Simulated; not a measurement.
```
B F
1.0
     2.96326    0.00000    0.00000
    -1.48163    2.56626    0.00000
     0.00000    0.00000    4.38487
B F
2 1
Direct
  0.33333 0.66667 0.76549
  0.00000 0.00000 0.67238
  0.00000 0.00000 0.34792
```

Space group P3m1; a structure generated by program, which may or may not match a known phase; computed without spin polarisation.

All numbers below come from DFT PBE, scalar-relativistic, plane waves, PAW.

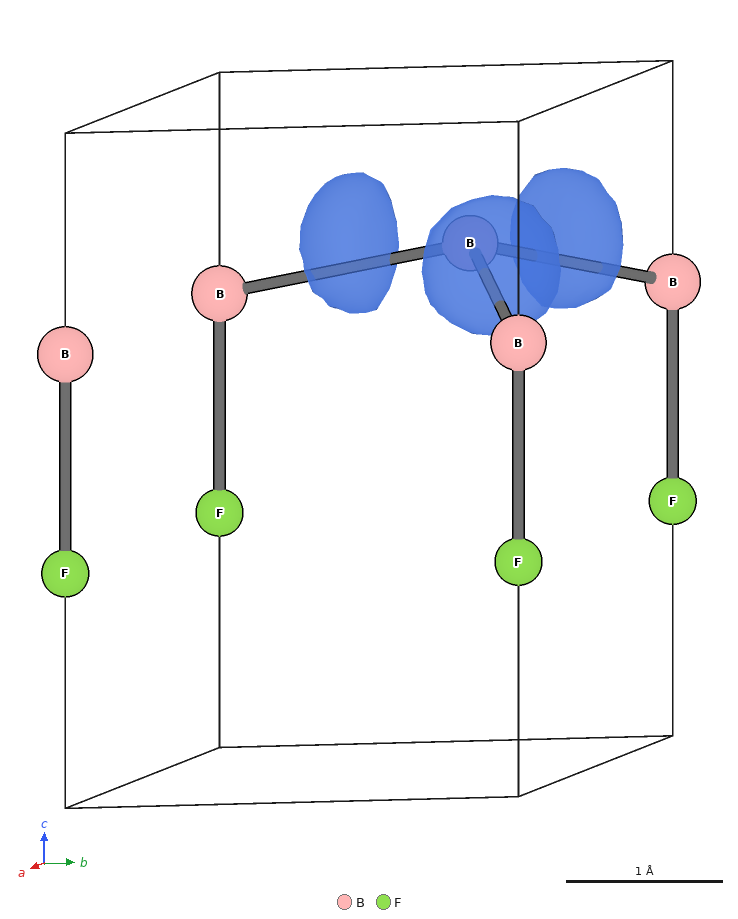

B$_{2}$F. Isosurface of the electron localisation function at 0.9 (blue), seen slightly off an axis. Core shells and regions of very low density are left out. Sticks mark near contacts.

Core electrons are frozen (PAW), and the valence fields are smoothed inside the atomic spheres.

Question: Describe the localisation domains.

Answer: The surface consists of three regions between bonded B–B atoms, counted in one cell of 3 atoms. Any copies at cell faces, edges or corners count once.

Values along some short contacts:
B–F (1.42 Å): the ELF peaks at about 0.80 between the atoms. B–B (1.76 Å): the ELF peaks at about 0.95 between the atoms.

Run time: the PBE cell relaxation behind this (3 atoms in its input) needed 57 s on one thread of AMD EPYC 7R13 (Zen 3), with a peak memory of 0.52 GiB. Launch command: `dft run input.yaml --threads 1 --pin off --max-ram 2560MiB --backend cpu --events-out ev --progress --plain --runs-dir out`. The host was shared with other jobs. The program was a development build.
